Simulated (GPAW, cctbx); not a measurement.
# Li₃BrO: does the functional change the density? PBE, LDA and SCAN

Li₃BrO in the cubic space group Pm3̄m, with a = 4.014 Å. The same cell was run with PBE, LDA and SCAN in GPAW, and the bars show how far three structure factors of the conventional cell lie from those by PBE. The geometry is the one relaxed with PBE. Core electrons are frozen as in free atoms, for SCAN as in those by PBE.

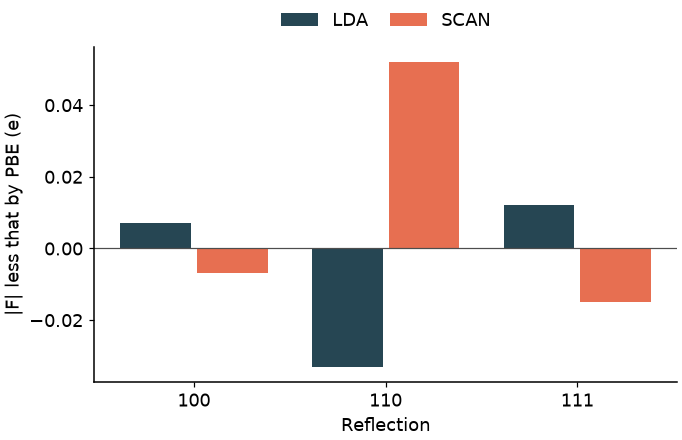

| functional | F(100) (e) | F(110) (e) | F(111) (e) |
| --- | --- | --- | --- |
| PBE | 21.915 | 33.549 | 26.642 |
| LDA | 21.922 | 33.516 | 26.654 |
| SCAN | 21.908 | 33.601 | 26.627 |

The largest difference is 0.052 e, by SCAN on 110. For comparison, bonding itself changes |F| of 110 by 0.506 e with PBE, so the choice of functional is a small correction to it. Whether Li₃BrO takes this structure at room conditions isn't tested here.

Unless a measurement is named, the values are calculated.

What the underlying runs cost (Li3BrO), on shared hosts:

| program | run | level | atoms | k-mesh | cutoff | hardware | runs | wall time |
| --- | --- | --- | --- | --- | --- | --- | --- | --- |
| GPAW | SCF and density | PBE | 5 | 5×5×5 | 550 eV | 4 MPI ranks of Arm Neoverse V1 | 1 | 6.3 s |
| cctbx | structure factors | – | – | – | – | 1 thread of Arm Neoverse V1 | 2 | 0.3 to 0.32 s each |
| GPAW | SCF and density | LDA | 5 | 5×5×5 | 550 eV | 4 MPI ranks of Arm Neoverse V1 | 1 | 5.8 s |
| GPAW | SCF and density | SCAN | 5 | 5×5×5 | 550 eV | 4 MPI ranks of Arm Neoverse V1 | 1 | 21 s |

Each time is that of one step. Some steps read the files of earlier runs, which need not all be listed here.
